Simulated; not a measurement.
# PtC (model cell, started as NiAs type): following an unstable mode

Aim: this structure of PtC (model cell, started as NiAs type) is to be tested for unstable modes, and one is followed downhill.

Method: DFT PBEsol, scalar-relativistic, plane waves, PAW.

The structure was built from a prototype and need not be the compound's stable phase.

### 1. Starting point

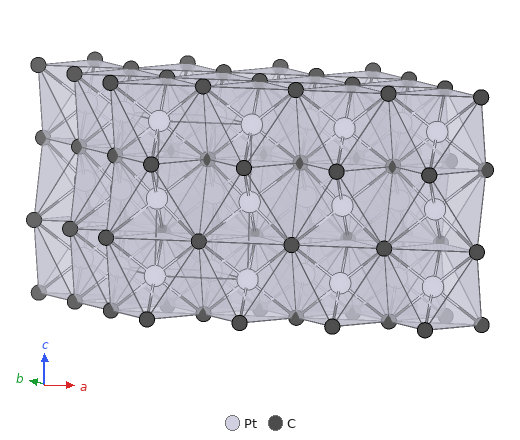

The starting structure, seen slightly off an axis (platinum light grey, carbon dark grey). 3×2×1 cells are drawn. Some periodic images of atoms are drawn too.

### 2. Response at finite wavevector

The cell comes from relaxations at this level that are not shown. Stability and thermal properties need the whole zone. Linear response on a 3×3×2 q mesh gives force constants as far as a supercell of that size would.

input.yaml

```yaml
crystal:
  lattice:
    - [3.1153338582, -3.085e-06, 0.0]
    - [-1.5576642574, 2.697959805, 0.0]
    - [0.0, 0.0, 5.186655658]
  atoms:
    - { symbol: Pt, position: [0.0, 0.0, 0.0] }
    - { symbol: Pt, position: [0.0, 0.0, 0.5] }
    - { symbol: C, position: [0.3333333333, 0.6666666667, 0.25] }
    - { symbol: C, position: [0.6666666667, 0.3333333333, 0.75] }
kpoints:
  mp_grid: { grid: [15, 15, 8] }
hamiltonian:
  xc: pbesol
scf:
  occupations: { method: methfessel_paxton, width: 0.15 }
output:
  eigenvalues: true
phonons:
  method: dfpt
  qmesh: [3, 3, 2]
  temperatures: { t_max: 1000, t_step: 50 }
  qpath:
    path:
      - [[0.0, 0.0, 0.0], [0.5, 0.0, 0.0], [0.33333333, 0.33333333, 0.0], [0.0, 0.0, 0.0], [0.0, 0.0, 0.5], [0.5, 0.0, 0.5], [0.33333333, 0.33333333, 0.5], [0.0, 0.0, 0.5]]
      - [[0.5, 0.0, 0.5], [0.5, 0.0, 0.0]]
      - [[0.33333333, 0.33333333, 0.5], [0.33333333, 0.33333333, 0.0]]
    npoints: 10
```

Launch:

```
$ dft run input.yaml --threads 4 --pin off --max-ram 7168MiB --backend cpu --events-out ev --progress --plain --runs-dir out
```

Numbers of over 12 decimals in the logs are rounded to 6 here.

What it wrote:

```text
Warning: phonons: the dynamical matrix that this run interpolates holds no multipole term above the dipole-dipole one, and a site of this crystal is no centre of inversion, so its interpolated transverse optical and acoustic branches and sound speeds can stay off near Gamma, and the density of states and the thermodynamics with them. What a run solves at a wave vector of phonons.qpoints, Gamma apart, where the deck admits one, is free of this, and under fd what a larger phonons.supercell samples
Engine: dft, x86_64-unknown-linux-gnu
Pseudopotentials: kind: paw
Pseudopotential: Pt, paw, valence charge 18, recommended cutoff 420 eV (normal), Pt.paw
Pseudopotential: C, paw, valence charge 4, recommended cutoff 420 eV (normal), C.paw
Functional definition: PBEsol
  exchange = pbesol_x
  correlation = pbesol_c
Crystal: 4 atoms, lattice volume = 43.594 Å³
Basis set: ecut = 420 eV, 869 PW (Γ), exchange–correlation on 48×48×72 points (8 copies of the dense FFT grid, shifted against one another)
Bands: 27, of which v1, the nominal top of the filled ones, is band 22 counted from 1 (21 counted from 0)
Symmetry: 24 space group operations
k-points: 135 of 1800
Non-local potential: Pt, projectors of the file, l = 0: 3, l = 1: 2, l = 2: 2, l = 3: 1
Non-local potential: C, projectors of the file, l = 0: 2, l = 1: 2, l = 2: 1
PAW form: soft (Blöchl's): semilocal exchange-correlation on the pseudo side does not see the compensation charge
PAW frozen core: Pt, regenerated for the run's functional, and the local potential with it (the file was generated under x = pbe(κ = 0.804, μ = 0.219515), c = pbe(β = 0.066725))
PAW frozen core: C, regenerated for the run's functional, and the local potential with it (the file was generated under x = pbe(κ = 0.804, μ = 0.219515), c = pbe(β = 0.066725))
PAW one-centre angular grid: Pt, 590 points (default); XC on 64 Gauss nodes
PAW one-centre angular grid: C, 110 points (default); XC on 64 Gauss nodes
Initial density: superposition of atomic densities (neutral atoms: chi_scale 0, normalization atom), corrected by the library's trained network
Initial wavefunctions: pseudopotential atomic-orbital guess
Functional: x = pbesol(κ = 0.804, μ = 0.123457), c = pbesol(β = 0.046)
SCF iter   1: F=—  HF=-25256.142920 eV  |F-HF|=—  |Δ(HF+E_count)|=         —  Δρ=8.73e-3  dr2=2.01e-2  ethr=1.77e-3  ⟨swp⟩=5.2  Hψ=14246  notcnv=0
preconditioner: auto → Kerker (q_TF=auto, 2.733 Å⁻¹)  [metal: Δε(μ)=0.005 eV  Ē_g=9.135 eV  σ=0.150 eV  W_gap=0.03  n_scr=22 (ndim 8)  ℏωp=29.8 eV  f_vac=0.000  D(μ)=2.63/eV (n_scr^D=22)]
SCF iter   2: F=—  HF=-25256.140160 eV  |F-HF|=—  |Δ(HF+E_count)|=   2.76e-3  S|Δr|=    0.00e0  Δρ=4.55e-3  dr2=5.79e-3  ethr=4.56e-5  ⟨swp⟩=1.9  Hψ=5582  notcnv=0
SCF iter   3: F=—  HF=-25256.138490 eV  |F-HF|=—  |Δ(HF+E_count)|=   1.67e-3  S|Δr|=    0.00e0  Δρ=7.38e-4  dr2=2.48e-4  ethr=1.32e-5  ⟨swp⟩=2.0  Hψ=5442  notcnv=0
SCF iter   4: F=—  HF=-25256.138444 eV  |F-HF|=—  |Δ(HF+E_count)|=   4.64e-5  S|Δr|=    0.00e0  Δρ=1.80e-4  dr2=1.24e-5  ethr=5.63e-7  ⟨swp⟩=2.0  Hψ=5279  notcnv=0
SCF iter   5: F=—  HF=-25256.138451 eV  |F-HF|=—  |Δ(HF+E_count)|=   7.40e-6  S|Δr|=    0.00e0  Δρ=4.51e-5  dr2=9.41e-7  ethr=2.81e-8  ⟨swp⟩=1.5  Hψ=3948  notcnv=0
SCF iter   6: F=—  HF=-25256.138450 eV  |F-HF|=—  |Δ(HF+E_count)|=   1.18e-6  S|Δr|=    0.00e0  Δρ=8.07e-6  dr2=1.85e-8  ethr=2.14e-9  ⟨swp⟩=2.0  Hψ=5195  notcnv=0
SCF iter   7: F=—  HF=-25256.138450 eV  |F-HF|=—  |Δ(HF+E_count)|=   7.13e-9  S|Δr|=    0.00e0  Δρ=1.41e-6  dr2=7.35e-10  ethr=4.19e-11  ⟨swp⟩=2.1  Hψ=5386  notcnv=0
SCF iter   8: F=—  HF=-25256.138450 eV  |F-HF|=—  |Δ(HF+E_count)|=  1.46e-11  S|Δr|=    0.00e0  Δρ=2.81e-7  dr2=2.71e-11  ethr=1.67e-12  ⟨swp⟩=2.1  Hψ=5584  notcnv=0
SCF iter   9: F=-25256.138450 eV  HF=-25256.138450 eV  |F-HF|=1.46e-11  |Δ(HF+E_count)|=  1.46e-11  S|Δr|=    0.00e0  Δρ=6.80e-8  dr2=1.84e-12  ethr=1.00e-12  ⟨swp⟩=7.3  Hψ=16154  notcnv=0
SCF 1 converged in 9 iterations: F = -25256.138450 eV  dr2 = 1.84e-12
  greatest PAW one-centre occupation: 1.000 electrons in one spin orbital (limit 2), on the Pt atom at site 1 (counted from 0), in its partial waves of l = 0
Initial density: read from a saved state, or passed on in memory by an earlier SCF of this step, an earlier step, the calling program or the single point that the run made first
iter 1 solved again at ethr=4.91e-8 eV; its pass at ethr=3.10e-3 eV (dr2=2.16e-5 eV) is discarded
SCF iter   1: F=—  HF=-25256.138446 eV  |F-HF|=—  |Δ(HF+E_count)|=         —  Δρ=4.85e-7  dr2=8.46e-11  ethr=4.91e-8  ⟨swp⟩=3.7  Hψ=23883  notcnv=0
eigensolver tolerance schedule: the retry pair's looser diagonalisation over-reported the residual by 255273.28 of it (diagonalisation noise at an unbounded share of the residual, at the tolerance the schedule requests for it); recorded, not acted on — ethr = c·dr2/N_el stays at c = 1.0e-1
preconditioner: auto → Kerker (q_TF=auto, 2.733 Å⁻¹)  [metal: Δε(μ)=0.007 eV  Ē_g=9.127 eV  σ=0.150 eV  W_gap=0.04  n_scr=22 (ndim 8)  ℏωp=29.8 eV  f_vac=0.000  D(μ)=2.64/eV (n_scr^D=22)]
SCF iter   2: F=—  HF=-25256.138450 eV  |F-HF|=—  |Δ(HF+E_count)|=   4.49e-6  S|Δr|=    0.00e0  Δρ=2.56e-7  dr2=2.58e-11  ethr=1.00e-12  ⟨swp⟩=3.9  Hψ=9982  notcnv=0
SCF iter   3: F=—  HF=-25256.138450 eV  |F-HF|=—  |Δ(HF+E_count)|=  1.09e-11  S|Δr|=    0.00e0  Δρ=1.69e-7  dr2=1.17e-11  ethr=1.00e-12  ⟨swp⟩=2.7  Hψ=8106  notcnv=0
SCF iter   4: F=-25256.138450 eV  HF=-25256.138450 eV  |F-HF|=1.09e-11  |Δ(HF+E_count)|=  1.09e-11  S|Δr|=    0.00e0  Δρ=8.16e-8  dr2=2.88e-12  ethr=1.00e-12  ⟨swp⟩=2.0  Hψ=7159  notcnv=0
SCF 2 converged in 4 iterations: F = -25256.138450 eV  dr2 = 2.88e-12
phonons: the bands overlap, so this run is a metal and interpolates without the dipole-dipole term. If the crystal is really an insulator or semiconductor, its LO-TO splitting is missing
NSCF: frozen V_eff on 135 k-points
NSCF: frozen V_eff on 901 k-points
DFPT response loops at q = (0, 0, 0) (fractional): preconditioner auto → Kerker (q_TF=auto, 2.733 Å⁻¹) (partly filled bands, converged f_vac=0.000); β = 1.00, the filter's whole step (`scf.mixing.beta` (0.50) is not read by the response loops under this deck's `scf.mixing.preconditioner`; to damp them name `kerker` or `kerker_dos`, under which they read `scf.mixing.beta`, and type it under 1.00, their step now; both keys bind the ground state too); Broyden in place of MSR1
NSCF: frozen V_eff on 1802 k-points
DFPT response loops at q = (0, 0, -0.5) (fractional): mixed as the last ones told, above
NSCF: frozen V_eff on 3600 k-points
DFPT response loops at q = (0, 0.333333, 0) (fractional): mixed as the last ones told, above
NSCF: frozen V_eff on 3600 k-points
DFPT response loops at q = (0, 0.333333, -0.5) (fractional): mixed as the last ones told, above
NSCF: frozen V_eff on 3600 k-points
DFPT response loops at q = (0.333333, 0.333333, 0) (fractional): mixed as the last ones told, above
NSCF: frozen V_eff on 3600 k-points
DFPT response loops at q = (0.333333, 0.333333, -0.5) (fractional): mixed as the last ones told, above
SCF converged after 9 iterations
Stability not checked: this state was not tested for a lower state beside it, because cold or Methfessel-Paxton smearing, or corrected tetrahedra, fill the levels in a way that the test cannot read (fill_not_monotonic; see scf.lower_state_search)
Free energy (F): -25256.138450 eV
Harris-Foulkes:  -25256.138450 eV  (|F-HF|=1.46e-11)
Internal energy: -25256.136137 eV  (E = F + TS)
E sigma→0 (E₀):  -25256.137872 eV
Entropy (-TS):   -0.002313 eV (-0.578 meV/atom)
Fermi energy:    20.019306 eV
--- Per-component energies (eV) ---
  E_band       = -320.720162
  E_kinetic    = 1446.322742
  E_local      = -3521.674131  (includes V_loc(G=0)·N_el)
  E_nonlocal   = 457.373513
  E_hartree    = 1306.259961
  E_xc         = -615.121575
  E_vxc        = -722.323024  (∫ρ·V_xc dr)
  E_paw        = -18821.299145  (= ΣΔE_a)
  E_vpaw       = -592.939610  (= ΣTr[D̂ρ^β])
  E_aug_tail   = 0.000491  (compensation charges beyond the density's cutoff)
  E_ewald      = -5508.614156
  E_core_change = 0.616163  (= ΣΔE_core)
  E_smearing   = -0.002313  (= −TS)
  E_closure    = 0.000000  (closes the sum)
  Σ components = -25256.138450   (vs F -25256.138450, Δ=0.00e0)
--- Band table (eV; the first three rows and the last of 135) ---
  k-point 0: bands = [... 18 lower, 17.9532, 17.9532, 19.6326, 19.7181, 19.7181, 21.1298, 25.1183, 25.1183, ... 1 higher]
  k-point 1: bands = [... 18 lower, 17.6861, 17.6861, 19.4282, 20.1173, 20.1173, 20.7172, 24.9520, 24.9520, ... 1 higher]
  k-point 2: bands = [... 18 lower, 17.2013, 17.2013, 18.9443, 19.8068, 20.9522, 20.9522, 24.4788, 24.4788, ... 1 higher]
  k-point 134: bands = [... 18 lower, 17.4990, 17.4990, 19.7846, 19.7846, 19.8784, 19.8784, 24.8407, 24.8407, ... 1 higher]
--- Phonons (Γ-DFPT): 4 representative perturbations + reference (Σ response iterations 14) ---
  ASR residual: 6.567e-5 → 0.000e0 eV/Å²; symmetrization residual: 9.534e-7 eV/Å²
  ASR residual per site (eV/Å²): 6.57e-5 6.57e-5 1.78e-5 1.78e-5
  Γ frequencies (cm⁻¹): -341.61 -23.74 -23.74 0.00 0.00 0.00 203.15 387.56 387.56 437.86 437.86 504.71
--- Phonons (arbitrary-q DFPT): 6 irreducible q on the 3×3×2 mesh ---
  q = [0.0000, 0.0000, 0.0000] (star 1, of the zone-centre solve; hermiticity 9.56e-8, symmetrization 2.77e-8): -341.61 -23.74 -23.74 -0.00 -0.00 0.00 203.15 387.56 387.56 437.86 437.86 504.71
  q = [0.0000, 0.0000, -0.5000] (star 1, 4 solved perturbations in 1793 linear systems a pass and spin channel, the states on 901 of 1800 k-point pairs; hermiticity 1.87e-7, symmetrization 6.65e-8): -31.60 -31.60 -31.60 -31.60 64.00 64.00 215.85 215.85 418.96 418.96 418.96 418.96
  q = [0.0000, 0.3333, 0.0000] (star 6, 6 solved perturbations in 7410 linear systems a pass and spin channel, the states on 1800 of 1800 k-point pairs; hermiticity 7.50e-8, symmetrization 5.85e-8): -122.78 66.56 73.02 76.52 109.53 138.87 214.58 363.89 367.85 451.36 478.14 526.89
  q = [0.0000, 0.3333, -0.5000] (star 6, 6 solved perturbations in 7410 linear systems a pass and spin channel, the states on 1800 of 1800 k-point pairs; hermiticity 1.37e-7, symmetrization 5.91e-8): 44.06 44.06 53.40 53.40 118.51 118.51 207.66 207.66 434.19 434.19 533.38 533.38
  q = [0.3333, 0.3333, 0.0000] (star 2, 4 solved perturbations in 3478 linear systems a pass and spin channel, the states on 1800 of 1800 k-point pairs; hermiticity 9.24e-8, symmetrization 4.70e-8): -53.83 -53.83 40.37 129.56 129.56 216.19 300.22 300.22 396.34 471.15 471.15 559.52
  q = [0.3333, 0.3333, -0.5000] (star 2, 4 solved perturbations in 3478 linear systems a pass and spin channel, the states on 1800 of 1800 k-point pairs; hermiticity 1.95e-7, symmetrization 4.24e-8): 108.78 108.78 111.06 111.06 111.11 111.11 228.89 228.89 477.23 477.23 544.88 544.88
  sum rule: each row above includes the acoustic sum rule's correction from the zone centre's row sums; it moved no ω² by more than (0.64 cm⁻¹)²
  mesh force constants: q→R imaginary residual 1.15e-16; ASR residual 6.567e-5 → 0.000e0 eV/Å²; symmetrization residual 1.066e-14 eV/Å²
  interpolated dispersion: 93 rows × 12 modes
  density of states and harmonic sums: on the 24×24×12 q-mesh, interpolated from the force constants of a 3×3×2 supercell (no non-analytic term)
  largest difference from the sums on the solved wave vectors: F 1.29e-2 eV, S 2.53e-5 and C_V 1.43e-5 eV/K
  zero-point energy: 0.174913 eV/cell   skipped modes (ω ≤ 0): 583, of them read as no rigid motion or as one in doubt: 580 (1.255e0 modes/cell left out, lowest -341.61 cm⁻¹)   left out of the sums: 1.05e-1 of the cell's modes: C_V's classical limit lies that fraction below 3 k_B per atom; for a crystal, a wire or a layer, F and S can be off by more, and a phonons.interpolated_qmesh denser along its periods is the remedy for the sampling
```

Elapsed: 16 min, on 4 threads of Intel Xeon 6975P-C (Granite Rapids), shared host; peak memory 4.5 GiB.

The column dr2 measures how far the density is from self-consistency, as an energy; F and HF (Harris–Foulkes) agree once it is small.

Numbers from this step:

```
volume per atom                                         : 10.90 Å³
gap on the k-mesh                                       : 0 eV
sum-rule residual before enforcement                    : 6.57e-5 eV/Å²
lowest frequency on the path                            : -341.6 cm⁻¹
point group                                             : 6/mmm
highest frequency on the path or at a solved wavevector : 569 cm⁻¹
highest optical mode at the zone centre (no LO-TO term) : 504.7 cm⁻¹
lowest optical zone-centre mode                         : -341.6 cm⁻¹
lowest mode on the q mesh (acoustic modes at Γ apart)   : -341.6 cm⁻¹
```

Frequencies (cm⁻¹) solved at each irreducible wavevector; negative means imaginary. Frequencies by wavevector, by row:

```csv
q in reciprocal lattice units,star,mode 1,mode 2,mode 3,mode 4,mode 10,mode 11,mode 12
0 0 0,1,-341.6,-23.7,-23.7,0,437.9,437.9,504.7
0 0 -0.5,1,-31.6,-31.6,-31.6,-31.6,419,419,419
0 0.3333 0,6,-122.8,66.6,73,76.5,451.4,478.1,526.9
0 0.3333 -0.5,6,44.1,44.1,53.4,53.4,434.2,533.4,533.4
0.3333 0.3333 0,2,-53.8,-53.8,40.4,129.6,471.1,471.1,559.5
0.3333 0.3333 -0.5,2,108.8,108.8,111.1,111.1,477.2,544.9,544.9
```

Interpolated from a 3×3×2 q mesh. Phonon branches along the path, in cm⁻¹:

```csv
point,branch 1,branch 2,branch 3,branch 4,branch 9,branch 10,branch 11,branch 12
Γ,-342,-24,-24,0,388,438,438,505
M,-231,-39,76,85,429,435,486,569
K,-54,-54,40,130,396,471,471,560
Γ,-342,-24,-24,0,388,438,438,505
A,-32,-32,-32,-32,419,419,419,419
L,63,63,111,111,441,441,546,546
H,109,109,111,111,477,477,545,545
A,-32,-32,-32,-32,419,419,419,419
jump to L,63,63,111,111,441,441,546,546
M,-231,-39,76,85,429,435,486,569
jump to H,109,109,111,111,477,477,545,545
K,-54,-54,40,130,396,471,471,560
```

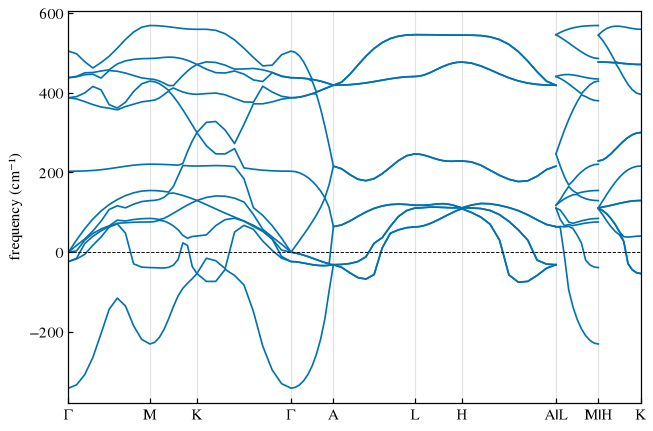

Phonon branches along the path.

Symmetry leaves 6 wavevectors to solve. The lowest mode among them, the acoustic zeros apart, lies at Γ and is imaginary, 341.6i cm⁻¹, so the energy falls along it.

### 3. The mode frozen in, largest atomic shift 0 Å

The mode followed lies at q = (0, 0.333, 0) with frequency 122.8i cm⁻¹, one of the unstable modes though not the softest. At small amplitude the distorted cell has space group no. 12 by a symmetry search on the positions. The undistorted cell that holds it gives the zero of energy on the same k mesh.

System of this step: PtC (model cell, started as NiAs type). It takes space group P6_3/mmc (No. 194, hexagonal). Conventional cell: a = 3.115 Å, b = 3.115 Å, c = 5.187 Å, α = 90.00°, β = 90.00°, γ = 120.00°. Pt has 6 C at 2.22 Å nearest. C has 6 Pt at 2.22 Å nearest. Farther neighbours are not listed.

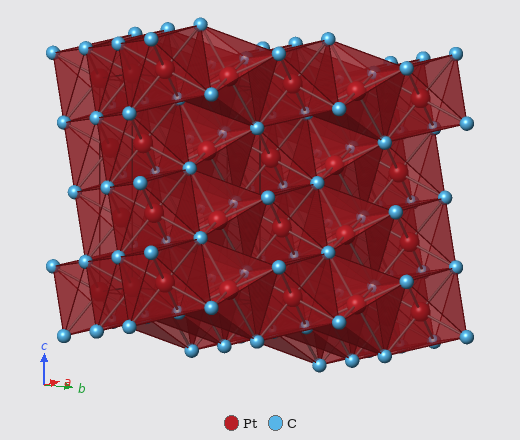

The cell of this step (platinum red, carbon blue). 2×2×1 cells are drawn. Some periodic images of atoms are drawn too.

input.yaml

```yaml
crystal:
  lattice:
    - [-3.1153338582, 3.085e-06, 0.0]
    - [0.0, 0.0, -5.186655658]
    - [1.5576589139, -8.0938763299, 0.0]
  atoms:
    - { symbol: Pt, position: [0.6666666667, 1.0, 0.3333333333] }
    - { symbol: Pt, position: [0.0, 1.0, 0.0] }
    - { symbol: Pt, position: [0.3333333333, 1.0, 0.6666666667] }
    - { symbol: Pt, position: [0.6666666667, 0.5, 0.3333333333] }
    - { symbol: Pt, position: [0.0, 0.5, 0.0] }
    - { symbol: Pt, position: [0.3333333333, 0.5, 0.6666666667] }
    - { symbol: C, position: [0.2222222222, 0.75, 0.4444444444] }
    - { symbol: C, position: [0.5555555556, 0.75, 0.1111111111] }
    - { symbol: C, position: [0.8888888889, 0.75, 0.7777777778] }
    - { symbol: C, position: [0.7777777778, 0.25, 0.5555555556] }
    - { symbol: C, position: [0.1111111111, 0.25, 0.2222222222] }
    - { symbol: C, position: [0.4444444444, 0.25, 0.8888888889] }
kpoints:
  mp_grid: { grid: [10, 6, 10] }
hamiltonian:
  xc: pbesol
scf:
  occupations: { method: methfessel_paxton, width: 0.15 }
output:
  forces: true
  stress: true
  eigenvalues: true
```

What it wrote:

```text
[...]
Crystal: 12 atoms, lattice volume = 130.782 Å³
Basis set: ecut = 420 eV, 2567 PW (Γ), exchange–correlation on 48×72×120 points (8 copies of the dense FFT grid, shifted against one another)
Bands: 80, of which v1, the nominal top of the filled ones, is band 66 counted from 1 (65 counted from 0)
Symmetry: 24 space group operations
[...]
k-points: 124 of 600
[...]
k-point 0: bands = [... 62 lower, 19.4474, 19.4474, 19.6369, 19.7249, 19.7256, 20.3457, 20.3457, 21.1198, ... 10 higher]
  k-point 1: bands = [... 62 lower, 19.1599, 19.6889, 19.6925, 19.7455, 19.7487, 20.0866, 20.5552, 21.1163, ... 10 higher]
  k-point 2: bands = [... 62 lower, 18.9421, 19.6022, 19.7872, 19.8006, 19.8716, 20.0402, 20.7175, 21.1056, ... 10 higher]
  k-point 123: bands = [... 62 lower, 18.6215, 18.6215, 18.7418, 18.7418, 20.9091, 20.9091, 21.6788, 21.6788, ... 10 higher]
[key lines of the parts left out:]
SCF converged after 6 iterations
Free energy (F): -75768.454069 eV
Fermi energy:    20.032796 eV
P = ⅓ Tr σ = -0.2172 GPa (-2.172 kbar)
```

Run time: 12 s. Hardware: 4 threads; peak memory 1.2 GiB.

Numbers from this step:

```
pressure                         : -0.2172 GPa
energy from the undistorted cell : 0 meV/atom
```

The run ends at a pressure of -0.22 GPa, with forces up to 9.9e-4 eV/Å.

### 4. The mode frozen in, largest atomic shift 0.08 Å

The atoms are moved along the unstable eigenvector, the largest shift by 0.08 Å, with the cell fixed.

input.yaml

```yaml
crystal:
  lattice:
    - [-3.1153338582, 3.085e-06, 0.0]
    - [0.0, 0.0, -5.186655658]
    - [1.5576589139, -8.0938763299, 0.0]
  atoms:
    - { symbol: Pt, position: [0.666426685, 1.0038719811, 0.33285337] }
    - { symbol: Pt, position: [0.0002399743, 0.9961281384, 0.0004799485] }
    - { symbol: Pt, position: [0.333333332, 1.000000021, 0.6666666641] }
    - { symbol: Pt, position: [0.6669066483, 0.5038719811, 0.3338132966] }
    - { symbol: Pt, position: [-0.0002399743, 0.4961281384, -0.0004799485] }
    - { symbol: Pt, position: [0.3333333346, 0.500000021, 0.6666666693] }
    - { symbol: C, position: [0.2222222222, 0.7354943205, 0.4444444444] }
    - { symbol: C, position: [0.5555555556, 0.7654237782, 0.1111111111] }
    - { symbol: C, position: [0.8888888889, 0.7490813751, 0.7777777778] }
    - { symbol: C, position: [0.7777777778, 0.2509184623, 0.5555555556] }
    - { symbol: C, position: [0.1111111111, 0.2345758027, 0.2222222222] }
    - { symbol: C, position: [0.4444444444, 0.2645057682, 0.8888888889] }
kpoints:
  mp_grid: { grid: [10, 6, 10] }
hamiltonian:
  xc: pbesol
scf:
  occupations: { method: methfessel_paxton, width: 0.15 }
output:
  forces: true
  stress: true
  eigenvalues: true
```

What it wrote:

```text
[...]
k-point 0: bands = [... 62 lower, 19.4800, 19.5717, 19.6916, 19.7452, 19.8656, 20.3513, 20.3666, 21.1409, ... 10 higher]
  k-point 1: bands = [... 62 lower, 19.2399, 19.7113, 19.7608, 19.7997, 19.8921, 20.0987, 20.5700, 21.1373, ... 10 higher]
  k-point 2: bands = [... 62 lower, 18.9451, 19.6149, 19.8009, 19.8951, 19.9909, 20.0843, 20.7336, 21.1262, ... 10 higher]
  k-point 171: bands = [... 62 lower, 18.6055, 18.6535, 18.7636, 18.8056, 20.8737, 20.8809, 21.6679, 21.6822, ... 10 higher]
[key lines of the parts left out:]
SCF converged after 6 iterations
Free energy (F): -75768.461723 eV
Fermi energy:    20.049791 eV
P = ⅓ Tr σ = 0.4403 GPa (4.403 kbar)
```

Elapsed: 18 s, on 4 threads; peak memory 1.4 GiB.

Numbers from this step:

```yaml
pressure: 0.4403 GPa
energy_from_the_undistorted_cell: -0.685 meV/atom
```

The energy, extrapolated to zero smearing, is -0.69 meV/atom against the undistorted cell.

The run ends at a pressure of 0.44 GPa, with forces up to 0.16 eV/Å.

(Part 1 of 3 ends here.)

[Logs are printed without paths, hosts, clocks, repeated set-up lines and the standing remarks that a program may print on its own settings, such as how far it seeks lower states.]

[Hosts, paths, dates, database ids (printed as entryN), source tags and the programs' standing remarks are cut or masked in the printed files.]
